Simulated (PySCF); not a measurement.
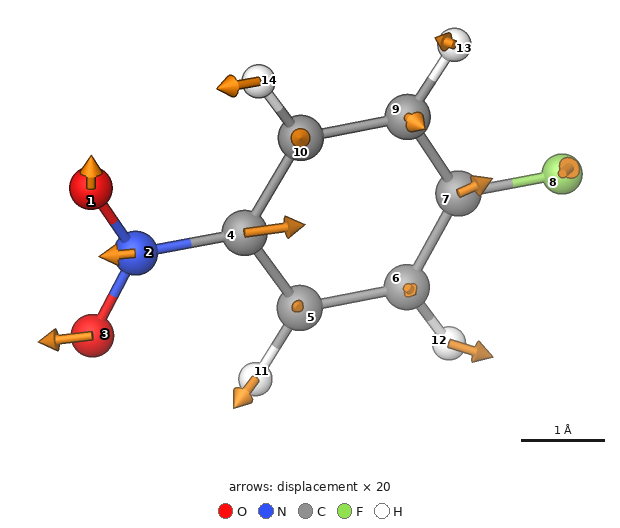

This is a relaxation of C₆H₄FNO₂. The starting structure is drawn; orange arrows show the displacements, magnified 20 times. The two geometries are superimposed by the best rigid fit.

Style: ball-and-stick. Shown from a free direction.

The start comes from GFN2-xTB. Its atoms were then displaced at random by about 0.01 Å.

All numbers below come from PBE0-D3(BJ)/def2-SVP geometry optimisation, gas phase in PySCF 2.14.0, density-fitted response routines. 

Question: What did the optimiser do to the structure, and how much energy did it gain?

Answer: The energy falls by 2.97 kcal/mol in 6 geometry steps. C4 moves most after the best rigid fit: 0.039 Å. By element the largest moves are C 0.039 Å, O 0.035 Å, H 0.032 Å, F 0.023 Å, N 0.023 Å. Among the contacts that change: N2–C4 1.405 → 1.466 Å, C6–C7 1.374 → 1.393 Å, C5–H11 1.074 → 1.090 Å, C4–C10 1.406 → 1.392 Å. Bond angles that change, for instance: C5–C4–C10 118.9° → 122.1°, C4–C10–C9 121.0° → 119.0°.

The PBE0-D3(BJ)/def2-SVP geometry optimisation behind this (14 atoms in its input) took 81 s (wall time) on one thread of Arm Neoverse V1, with a peak memory of 0.64 GiB. The host was shared with other jobs.
